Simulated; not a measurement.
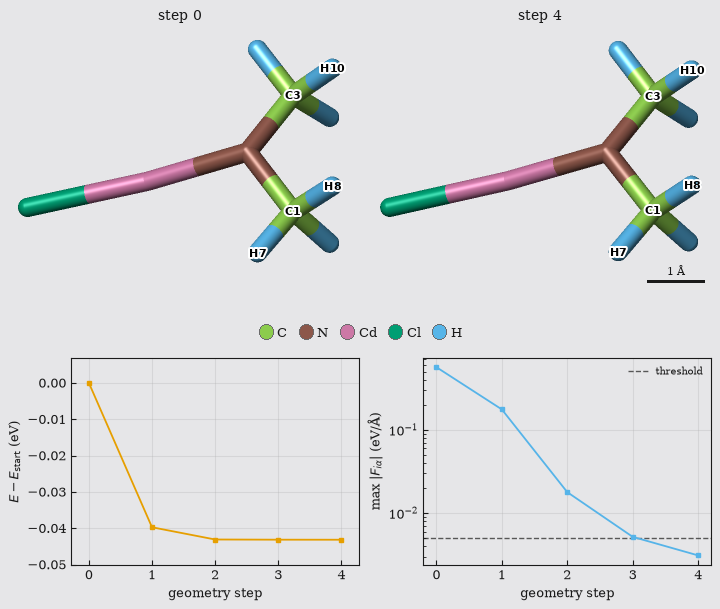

First and last geometry of a relaxation of C₂H₆CdClN, with the history of the run. The picture is a stick view, seen at a tilt.

The start comes from PBE-D4/def2-SVP.

These are results of an electronic-structure code, RKS PBE0-D4/def2-TZVP, not measurements.

The input:
```yaml
crystal:
  periodic: [false, false, false]
  atoms:
    - {symbol: C, position_ang: [-1.189712, 0.422291, -0.514975]}
    - {symbol: N, position_ang: [-0.079256, 0.037178, 0.334997]}
    - {symbol: C, position_ang: [0.349260, -1.328807, 0.102017]}
    - {symbol: Cd, position_ang: [1.340609, 1.427597, 0.739138]}
    - {symbol: Cl, position_ang: [2.854625, 3.008344, 1.446859]}
    - {symbol: H, position_ang: [-0.984815, 0.358725, -1.616330]}
    - {symbol: H, position_ang: [-1.526424, 1.457089, -0.295868]}
    - {symbol: H, position_ang: [-2.063531, -0.248457, -0.322152]}
    - {symbol: H, position_ang: [0.687969, -1.544661, -0.945691]}
    - {symbol: H, position_ang: [-0.497449, -2.030399, 0.305750]}
    - {symbol: H, position_ang: [1.174325, -1.615899, 0.786855]}
basis:
  gaussian: {orbitals: def2-TZVP}
hamiltonian: {xc: pbe0, dispersion: d4}
relax: {f_tol: 0.005, max_steps: 150}
```

Command:
```bash
dft run in.yaml --threads 4 --pin off --events-out ev --progress --plain --max-ram 11315MiB
```

**Read the history and describe the run.**

It converged. After 4 geometry steps the energy has fallen by 0.043 eV. The largest force component goes from 0.57 to 0.0031 eV/Å. The atom that moves furthest after the best rigid fit is Cl5 (0.038 Å). By element the largest moves are Cl 0.038 Å, H 0.033 Å, Cd 0.017 Å, C 0.013 Å, N 0.012 Å. Among the contacts that change: Cd4–Cl5 2.300 → 2.275 Å, N2–Cd4 2.028 → 2.006 Å, C1–H6 1.122 → 1.103 Å, C1–H7 1.110 → 1.093 Å. The run took 22 s on 4 threads of Arm Neoverse V2 (shared host).
